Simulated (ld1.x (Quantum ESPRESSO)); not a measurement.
**A TM potential for silver, from input to tests**

Task: generate the file, and judge it by its errors in other configurations, its logarithmic derivatives, its ghosts and its cutoff.

Program: ld1.x (Quantum ESPRESSO) 7.5. Reference atom: LDA (PW92), scalar-relativistic, spherical and spin-unpolarised. All values are calculated.

## 1. Settings

Typed settings, in words:

```
element                 : silver (Ag, Z = 47)
type                    : norm-conserving Troullier–Martins (Kleinman–Bylander form)
frozen core             : [Kr]
valence charge          : 11
reference configuration : 4d10 5s1 5p0
partial waves           : 5s (bound): rc 2.55 bohr; 5p (bound, empty): rc 2.90 bohr; 4d (bound): rc 1.90 bohr
local potential         : all-electron potential smoothed inside 1.70 bohr (lloc = -1)
core correction         : Bessel-smoothed model core inside 1.35 bohr
```

The nodes and maxima of the atom's own shells, from an earlier all-electron run, set the scale for the radii.

All-electron outer shells of the reference configuration (LDA (PW92), scalar-relativistic, ld1.x):

```tsv
shell	level (eV)	outermost node (bohr)	outermost maximum (bohr)
4s	-95.08	0.44	0.82
4p	-58.67	0.44	0.87
4d	-7.66	0.43	1.04
5s	-4.71	1.11	2.49
5p	-0.84	1.25	3.67
```

## 2. The generation run

Input file Ag.in:

```
 &input
   title='Ag', zed=47., rel=1, dft='PW', iswitch=3,
   config='[Kr] 4d10 5s1 5p0',
   nld=3, rlderiv=3.15, eminld=-3.0, emaxld=5.0, deld=0.02
 /
 &inputp
   pseudotype=2, tm=.true., lloc=-1, rcloc=1.70,
   nlcc=.true., new_core_ps=.true., rcore=1.35,
   file_pseudopw='Ag.UPF', file_wfcaegen='ae.wfc', file_wfcncgen='nc.wfc', file_beta='beta', file_chi='chi'
 /
3
5S  1  0   1.00   0.00  2.55  2.55  0.0
5P  2  1   0.00   0.00  2.90  2.90  0.0
4D  3  2  10.00   0.00  1.90  1.90  0.0
 &test
   configts(1)='4d10 5s1 5p0'
 /
```

Launch:

```sh
$ ld1.x < Ag.in > Ag.out
```

What the program wrote to Ag.out (without the banner and most projector matrices):

```text
     Program LD1 v.7.5
     --------------------------- All-electron run ----------------------------

     Ag
     scalar relativistic calculation

     atomic number is 47.00
     dft =PW   lsd =0 sic =0 latt =0  beta=0.20 tr2=1.0E-14
     Exchange-correlation= PW
                           (   1   4   0   0   0   0   0)
     mesh =1237 r(mesh) =  99.46963 a.u. xmin = -7.00 dx = 0.01250
     1 Ry =  13.60569312 eV, c = 137.03599908

     n l     nl                  e(Ry)          e(Ha)          e(eV)
     1 0     1S 1( 2.00)     -1859.4407      -929.7204    -25298.9802
     2 0     2S 1( 2.00)      -273.8436      -136.9218     -3725.8315
     2 1     2P 1( 6.00)      -245.7925      -122.8962     -3344.1767
     3 0     3S 1( 2.00)       -50.1677       -25.0839      -682.5665
     3 1     3P 1( 6.00)       -40.9541       -20.4770      -557.2086
     4 0     4S 1( 2.00)        -6.9881        -3.4940       -95.0776
     4 1     4P 1( 6.00)        -4.3120        -2.1560       -58.6679
     3 2     3D 1(10.00)       -26.3780       -13.1890      -358.8904
     4 2     4D 1(10.00)        -0.5632        -0.2816        -7.6622
     5 0     5S 1( 1.00)        -0.3464        -0.1732        -4.7129
     5 1     5P 1( 0.00)        -0.0619        -0.0310        -0.8425

     final scf error:  5.3E-15 reached in  25 iterations

     Etot =  -10622.268280 Ry,   -5311.134140 Ha, -144523.322487 eV

     Ekin =   11032.477641 Ry,    5516.238821 Ha,  150104.505170 eV
     Encl =  -25685.717747 Ry,  -12842.858874 Ha, -349471.993312 eV
     Eh   =    4319.225217 Ry,    2159.612608 Ha,   58766.052826 eV
     Exc  =    -288.253390 Ry,    -144.126695 Ha,   -3921.887172 eV

     normalization and overlap integrals

     s(1S/1S) =  1.000000  <r> =   0.0311  <r2> =    0.0013  r(max) =   0.0202
     s(2S/2S) =  1.000000  <r> =   0.1351  <r2> =    0.0215  r(max) =   0.1136
     s(2P/2P) =  1.000000  <r> =   0.1177  <r2> =    0.0169  r(max) =   0.0907
     s(3S/3S) =  1.000000  <r> =   0.3692  <r2> =    0.1559  r(max) =   0.3328
     s(3P/3P) =  1.000000  <r> =   0.3681  <r2> =    0.1574  r(max) =   0.3246
     s(4S/4S) =  1.000000  <r> =   0.9112  <r2> =    0.9421  r(max) =   0.8186
     s(4P/4P) =  1.000000  <r> =   1.0003  <r2> =    1.1495  r(max) =   0.8714
     s(3D/3D) =  1.000000  <r> =   0.3460  <r2> =    0.1427  r(max) =   0.2725
     s(4D/4D) =  1.000000  <r> =   1.4213  <r2> =    2.5206  r(max) =   1.0381
     s(5S/5S) =  1.000000  <r> =   3.1088  <r2> =   11.2422  r(max) =   2.4902
     s(5P/5P) =  1.000000  <r> =   5.0009  <r2> =   30.4738  r(max) =   3.6688

     ------------------------ End of All-electron run ------------------------

     --------------------- Generating NC pseudopotential ---------------------

      Generating local potential from pseudized AE potential:
      Matching radius rcloc =   1.7000

      Local pseudo, rcloc= 1.690 Estimated cut-off energy=     8.87 Ry

      Computing core charge for nlcc:

       r > 1.37 : true rho core
      Core charge pseudized with two Bessel functions
      Integrated core pseudo-charge :  11.20

      Wfc   5S  rcut= 2.521  Using Troullier-Martins method

      Wfc   5P  rcut= 2.930  Using Troullier-Martins method

      Wfc   4D  rcut= 1.915  Using Troullier-Martins method

     ------------------- End of pseudopotential generation -------------------

     [... the all-electron block is printed once more ...]


     Computing logarithmic derivative in   3.13811
     Computing logarithmic derivative in   3.13811
     Computing the partial wave expansion
     R is outside the sphere for l=    0 j= 0.00
     R is outside the sphere for l=    1 j= 0.00
     R is outside the sphere for l=    2 j= 0.00

     ---------------------- Testing the pseudopotential ----------------------

     Ag
     scalar relativistic calculation

     atomic number is 47.00   valence charge is 11.00
     dft =PW   lsd =0 sic =0 latt =0  beta=0.20 tr2=1.0E-14
     mesh =1237 r(mesh) =  99.46963 xmin = -7.00 dx = 0.01250

     n l     nl             e AE (Ry)        e PS (Ry)    De AE-PS (Ry)
     3 2     4D   1(10.00)       -0.56316       -0.56316        0.00000
     1 0     5S   1( 1.00)       -0.34639       -0.34639        0.00000
     2 1     5P   1( 0.00)       -0.06192       -0.06192       -0.00000

     eps = 2.6E-15  iter =  8

     Etot =  -10622.268280 Ry,   -5311.134140 Ha, -144523.322487 eV
     Etotps =   -94.958687 Ry,     -47.479343 Ha,   -1291.978748 eV

     Ekin =      64.429164 Ry,      32.214582 Ha,     876.603440 eV
     Encl =    -178.667261 Ry,     -89.333631 Ha,   -2430.891925 eV
     Ehrt =      71.258587 Ry,      35.629293 Ha,     969.522462 eV
     Ecxc =     -36.159958 Ry,     -18.079979 Ha,    -491.981294 eV
     (Ecc =     -19.576819 Ry,      -9.788410 Ha,    -266.356193 eV)
     Epseu=     -15.819218 Ry,      -7.909609 Ha,    -215.231431 eV

     ---------------------- End of pseudopotential test ----------------------
```

Run time: 2.8 s. Hardware: 1 thread of Neoverse-V1, shared host. This counts the later configuration tests of the new file too.

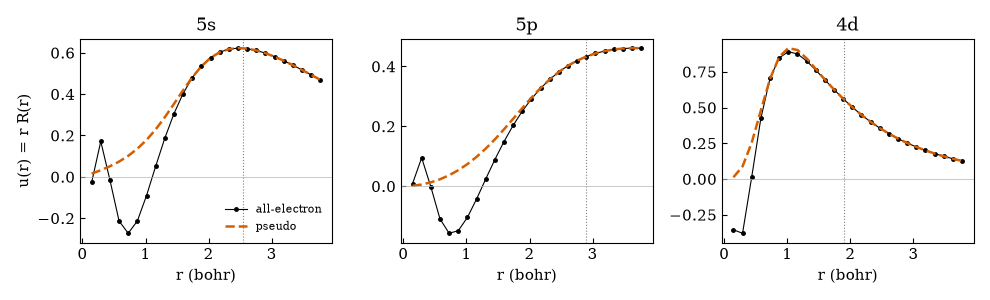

All-electron and pseudo partial waves (5s, 5p, 4d), with the matching radii dotted. The curves join 26 sampled radii, too few to resolve the innermost nodes.

(Part 1 of 2 ends here.)
